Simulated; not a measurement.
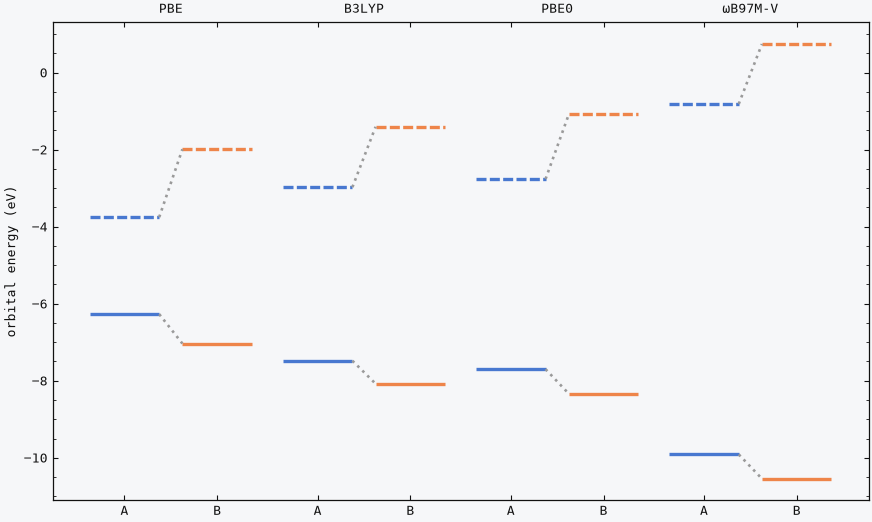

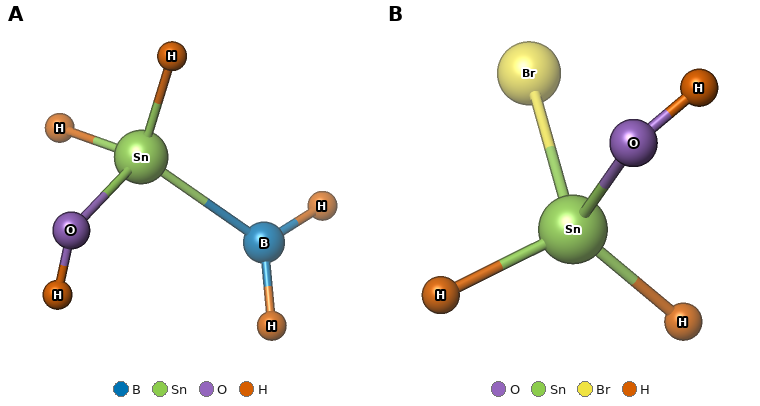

One change: A, BSnH₅O (SMILES [BH2][SnH2][OH]), becomes B, SnH₃OBr (SMILES [OH][SnH2][Br]). BH₂ on Sn is replaced by Br. HOMO (solid) and LUMO (dashed) computed in def2-TZVPP at PBE0-D4/def2-TZVP geometries, both minima by their frequencies, gas phase. Empty levels above zero depend strongly on the basis.

### What does the change do to HOMO and LUMO?

PBE: the HOMO falls by 0.76 eV, the LUMO rises by 1.76 eV, and the separation goes from 2.52 to 5.05 eV. B3LYP: the HOMO falls by 0.60 eV, the LUMO rises by 1.57 eV, and the separation goes from 4.51 to 6.67 eV. PBE0: the HOMO falls by 0.64 eV, the LUMO rises by 1.67 eV, and the separation goes from 4.94 to 7.25 eV. ωB97M-V: the HOMO falls by 0.63 eV, the LUMO rises by 1.56 eV, and the separation goes from 9.10 to 11.29 eV.

### Do the functionals agree on the effect?

They agree on the direction for both levels; the HOMO shift lies between −0.76 and −0.60 eV and the LUMO shift between 1.56 and 1.76 eV, while the separations themselves differ by up to 6.6 eV between functionals.

Known limits of this run: core potentials past krypton; spin-orbit coupling is left out, and with Sn it can shift these values.
